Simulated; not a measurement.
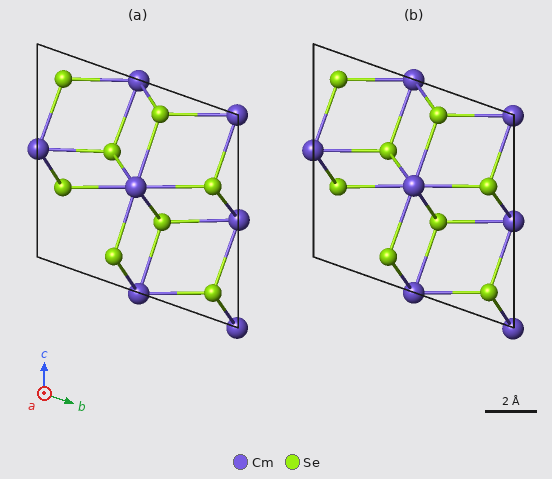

The structure of a crystal of CmSe₂ (built on the fluorite type) (coarse preliminary run) before (left) and after (right) a relaxation, at one scale.

Style: ball-and-stick. Shown: the cell of the calculation, reduced to other axes, along the a axis. Lengths and directions refer to the drawn axes.

Case: atoms moved at random (sigma 0.05 Å), then relaxed at fixed volume.

Theory: DFT PBE, scalar-relativistic, plane waves, PAW. Set-up: plane-wave cutoff 420 eV; k-point mesh 5 × 5 × 5; occupations gaussian; smearing width 0.05 eV; collinear spin; cell relaxed at fixed volume; force threshold 0.02 eV/Å; at most 80 steps.

Q: Summarise the run.

A: The run was cut off at its time limit before the relaxation converged, so the last structure is only a point on the way. After 1 geometry step the energy has fallen by 8.5 meV per atom. Largest force component: 0.47 eV/Å at the start, 0.069 eV/Å at the end. Pressure: 0.29 GPa at the start and 0.04 GPa at the end. The largest moves relative to the cell, 0.10 Å, are those of Cm and Se atoms. By element the largest moves are Se 0.10 Å, Cm 0.10 Å. The drawn cell changes at constant volume: a 4.882 → 4.887 Å (+0.1 %), b 8.456 → 8.448 Å (−0.1 %), c unchanged at 8.456 Å. Some distances before and after: Cm–Se 3.134 → 3.012 Å, Cm–Se 2.893 → 2.996 Å, Cm–Se 3.082 → 2.989 Å, Cm–Se 3.058 → 2.966 Å. Among the angles between lasting bonds that change: Cm–Se–Cm 114.2° → 109.9°, Cm–Se–Cm 106.1° → 109.1°, Cm–Se–Cm 112.9° → 110.2°. The space group stays P1 (No. 1). Cost: 31 min on 2 threads of Arm Neoverse V1 (shared host), peak memory 2.7 GiB.
